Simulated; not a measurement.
CH4Cl2SSi (SMILES C[Si](S)(Cl)Cl)

Input

```
crystal:
  periodic: [false, false, false]
  atoms:
    - {symbol: C, position_ang: [-1.184658, -0.243556, -0.009465]}
    - {symbol: Si, position_ang: [0.555203, 0.242794, -0.394329]}
    - {symbol: S, position_ang: [2.020360, -0.793711, 0.736034]}
    - {symbol: Cl, position_ang: [0.997100, -0.203127, -2.340118]}
    - {symbol: Cl, position_ang: [0.731550, 2.268106, -0.122805]}
    - {symbol: H, position_ang: [-1.317072, -1.313938, -0.177895]}
    - {symbol: H, position_ang: [-1.417149, -0.019000, 1.033977]}
    - {symbol: H, position_ang: [-1.878192, 0.308481, -0.647287]}
    - {symbol: H, position_ang: [1.581356, -0.292350, 1.904785]}
basis:
  gaussian: {orbitals: def2-TZVPP}
hamiltonian: {xc: pbe0, dispersion: d4}
output: {orbitals: {seedname: orbitals}}
```

Run with:

```sh
dft run in.yaml --threads 4 --pin off --events-out ev --progress --plain --max-ram 10444MiB
```

Geometry: PBE0-D4/def2-TZVP.

Level of theory: RKS PBE0-D4/def2-TZVPP.

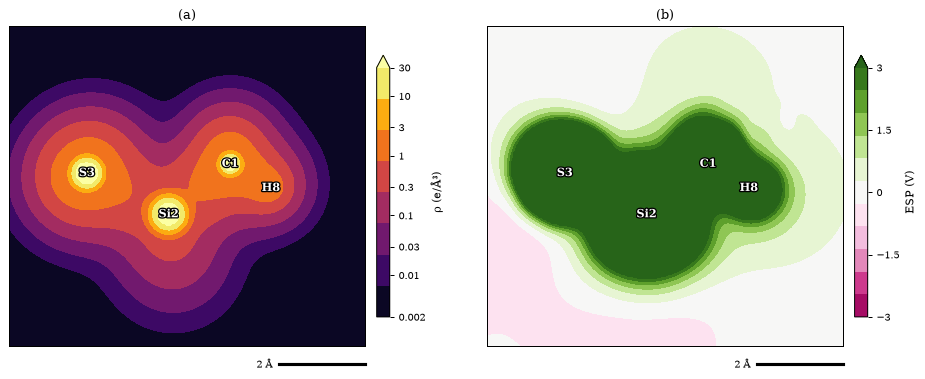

Figure 1. (a) total electron density; (b) molecular electrostatic potential on the plane of atoms C1, Si2 and S3.

**Describe what can be read from this map.**

The plane passes through C, Si, S and H nuclei. C–Si (1.85 Å): ρ at the midpoint is about 1 e/Å³. Si–S (2.12 Å): the density is about 0.87 e/Å³ at the midpoint. C–H (1.09 Å): the density is about 2 e/Å³ at the midpoint. In this plane, outside the dense part of the molecule, the potential is most negative (−0.6 V) near S3.

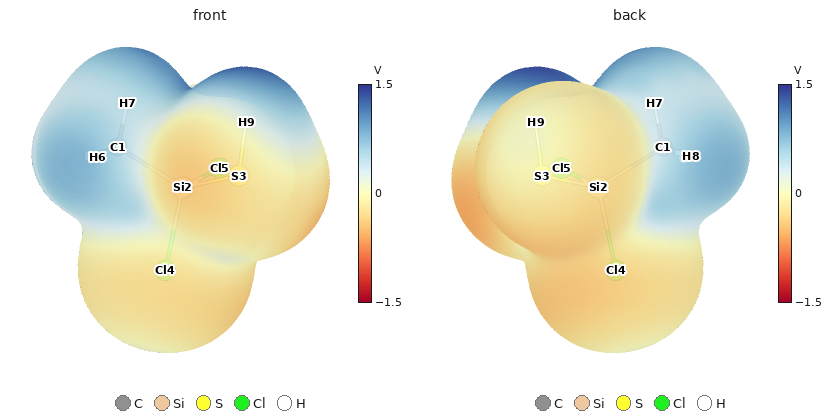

Figure 2. The electrostatic potential painted on the density surface at 0.001 e/bohr³, seen from the front and from behind; the colour scale runs from red (negative) to blue (positive).

**Which sites attract a positive test charge, and which a negative one?**

A positive charge is drawn to the negative regions and a negative charge to the positive ones. The most negative region (about −0.6 V) lies over S3, the most positive (about +1.3 V) over H9.

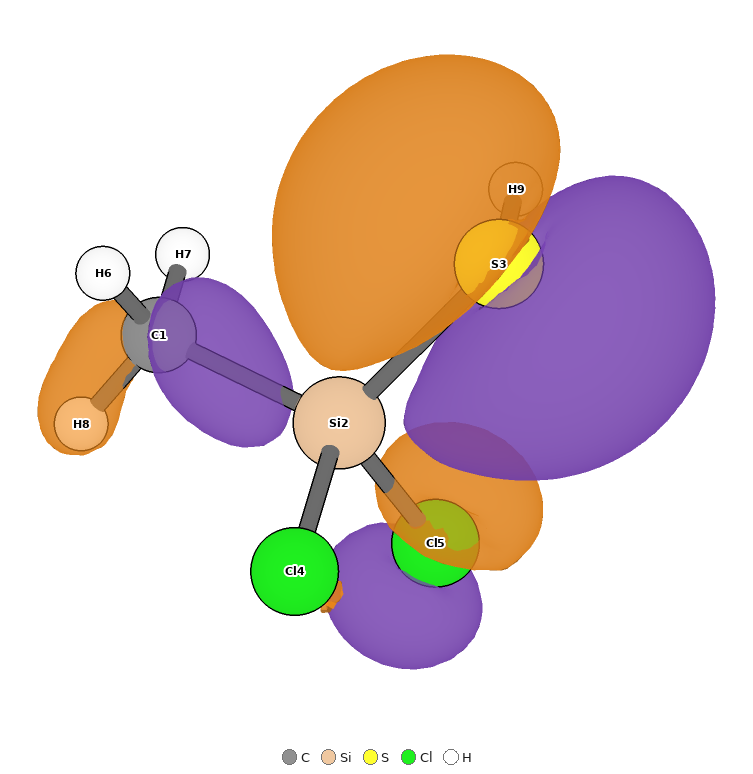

Figure 3. The HOMO at ±0.08 Å⁻³ᐟ² (orange and purple are the two phases), seen at a tilt.

**Where does this orbital lie, and at what energy?**

Its weight (Hirshfeld) is mainly on S3 (about 80 %); largely a lone pair of S3. Its energy is −7.88 eV.

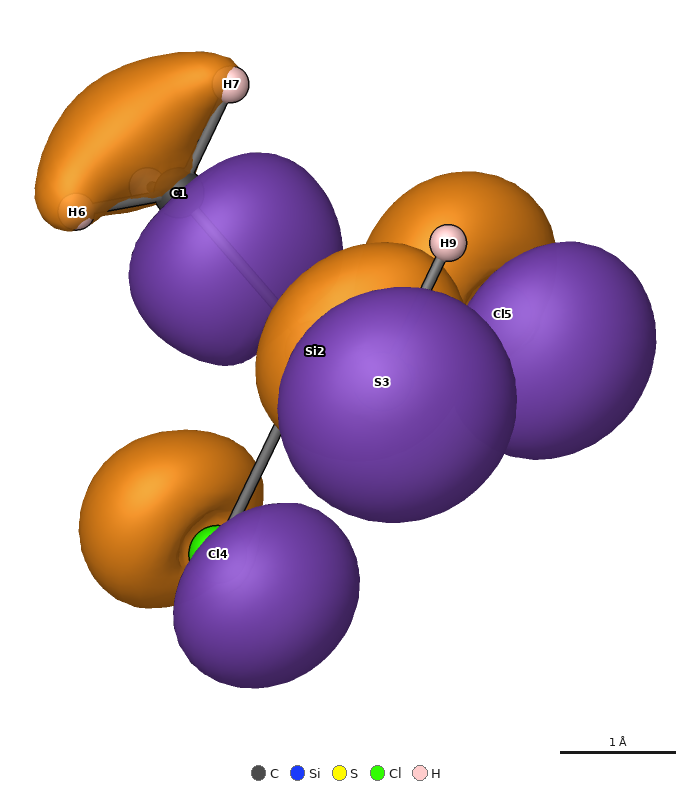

Figure 4. The HOMO−1 at ±0.1 Å⁻³ᐟ² (orange and purple are the two phases), seen at an oblique angle.

**What is the character of this orbital?**

Its weight (Hirshfeld) is mainly on Cl5 (about 25 %), S3 (about 25 %), Cl4 (about 15 %), C1 (about 15 %) and Si2 (about 10 %). Its energy is −8.93 eV.

Cost: the PBE0-D4/def2-TZVPP single point behind this (9 atoms in its input) took 3.8 s (wall time) on 4 threads of Arm Neoverse V2. The host was shared, so the time is rough. The program was a development build.
